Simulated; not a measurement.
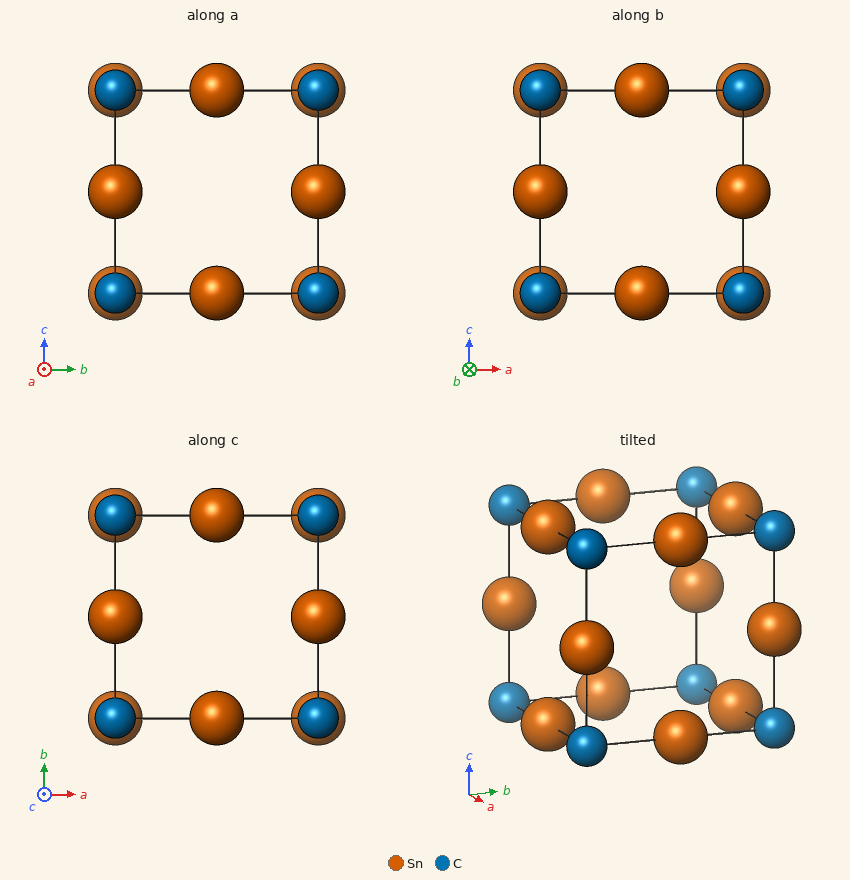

An orthographic spheres-only view of the structure, along the a axis, along the b axis, along the c axis and slightly off an axis. The conventional unit cell is drawn as a box.

Lattice parameters: a = 4.8325 Å, b = 4.8325 Å, c = 4.8325 Å, α = 90.000°, β = 90.000°, γ = 90.000°.

Question: From the views, write a CIF with its space group and independent sites.

Answer:
```cif
data_structure
_symmetry_space_group_name_H-M 'P m -3 m'
_symmetry_Int_Tables_number 221
_cell_length_a 4.8325
_cell_length_b 4.8325
_cell_length_c 4.8325
_cell_angle_alpha 90.000
_cell_angle_beta 90.000
_cell_angle_gamma 90.000
_cell_volume 112.86
loop_
_atom_site_label
_atom_site_type_symbol
_atom_site_symmetry_multiplicity
_atom_site_Wyckoff_symbol
_atom_site_fract_x
_atom_site_fract_y
_atom_site_fract_z
_atom_site_occupancy
Sn1 Sn 3 d 0.5000 0.0000 0.0000 1
C1 C 1 a 0.0000 0.0000 0.0000 1
```

The starting point was a structure type filled with these elements by a generator (whether the compound takes this form wasn't checked). Earlier steps of the study may have refined or changed the cell and positions. It was run through an electronic-structure code as a DFT input.

The PBE single point behind this (8 atoms in its input) took 11 s of wall time on one thread of Intel Xeon 6975P-C (Granite Rapids), with a peak memory of 0.64 GiB. Launch command: `dft run input.yaml --threads 1 --pin off --max-ram 2560MiB --backend cpu --events-out ev --progress --plain --runs-dir out`. The host was shared with other jobs. The program was a development build.
